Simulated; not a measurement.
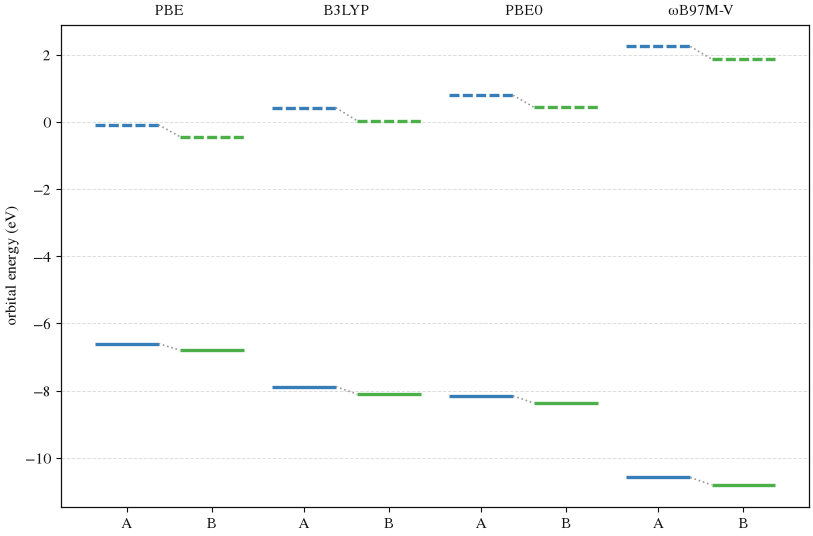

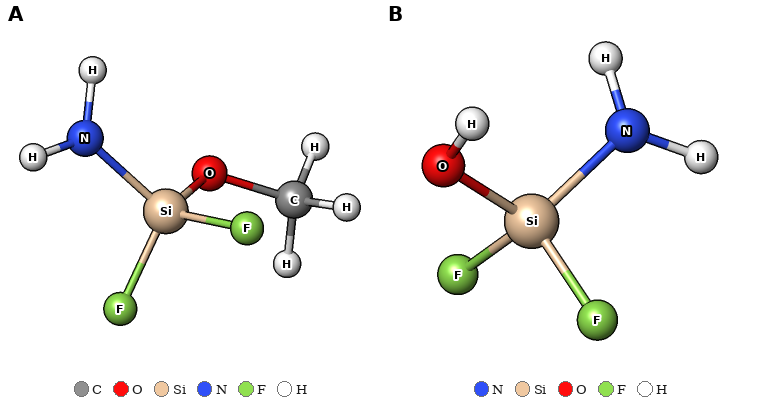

One change: A, CH₅F₂NOSi (SMILES CO[Si](N)(F)F), becomes B, SiNH₃OF₂ (SMILES N[Si](O)(F)F). CH₃ on O is replaced by H. HOMO (solid) and LUMO (dashed) computed in def2-TZVPP at PBE0-D4/def2-TZVP geometries, both minima by their frequencies, gas phase. Empty levels above zero depend strongly on the basis.

What does the change do to HOMO and LUMO?

Answer. PBE: the HOMO falls by 0.20 eV, the LUMO falls by 0.35 eV, and the separation goes from 6.51 to 6.36 eV. B3LYP: the HOMO falls by 0.23 eV, the LUMO falls by 0.38 eV, and the separation goes from 8.30 to 8.14 eV. PBE0: the HOMO falls by 0.22 eV, the LUMO falls by 0.36 eV, and the separation goes from 8.95 to 8.80 eV. ωB97M-V: the HOMO falls by 0.22 eV, the LUMO falls by 0.37 eV, and the separation goes from 12.82 to 12.67 eV.

Do the functionals agree on the effect?

Answer. They agree on the direction for both levels; the HOMO shift lies between −0.23 and −0.20 eV and the LUMO shift between −0.38 and −0.35 eV, while the separations themselves differ by up to 6.3 eV between functionals.

Caveats: one conformer of each flexible molecule.
